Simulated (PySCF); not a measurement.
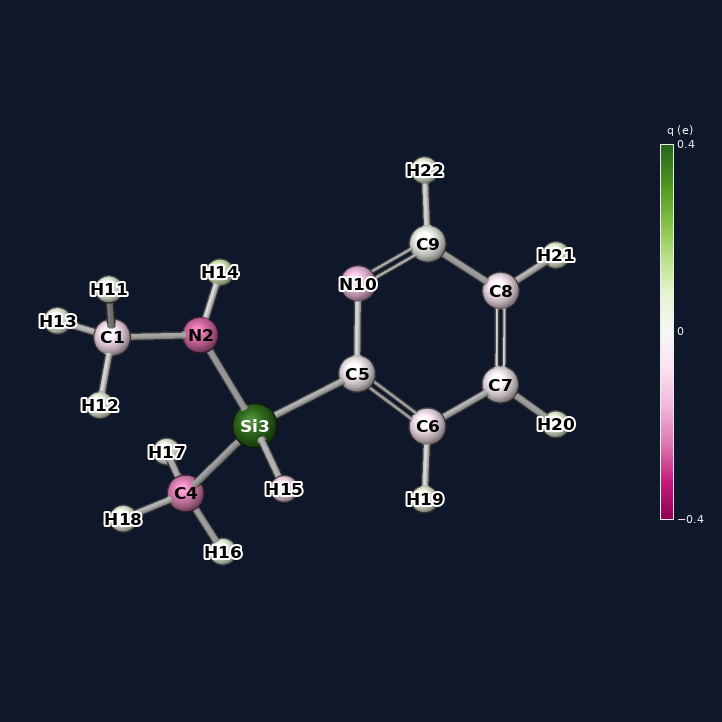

Atoms are coloured by their Hirshfeld charges. The geometry was computed by an optimisation with GFN2-xTB. No frequency run is at hand to confirm it as a minimum. Level of theory: PBE0/pcSseg-1, gas phase (PySCF 2.14.0).

Q: Which atom carries the highest charge (most positive or least negative)?

A: Si3 (0.38 e).

Q: And the lowest?

A: N2 (−0.25 e).

List the Hirshfeld charges.

| atom | value (e) |
| --- | --- |
| C1 | −0.07 |
| N2 | −0.25 |
| Si3 | 0.38 |
| C4 | −0.22 |
| C5 | −0.03 |
| C6 | −0.05 |
| C7 | −0.03 |
| C8 | −0.05 |
| C9 | 0.02 |
| N10 | −0.14 |
| H11 | 0.04 |
| H12 | 0.04 |
| H13 | 0.03 |
| H14 | 0.10 |
| H15 | −0.10 |
| H16 | 0.04 |
| H17 | 0.04 |
| H18 | 0.04 |
| H19 | 0.05 |
| H20 | 0.06 |
| H21 | 0.06 |
| H22 | 0.05 |

The geometry is semi-empirical. Around Si such bond lengths and angles can be off by a tenth of an ångström or more and by several degrees, and values that hang on the shape move with them.

The PBE0/pcSseg-1 NMR shielding run behind this (22 atoms in its input) took 61 s of wall time on one thread of Arm Neoverse V1, with a peak memory of 1.1 GiB. The host was shared with other jobs, which can slow a run.
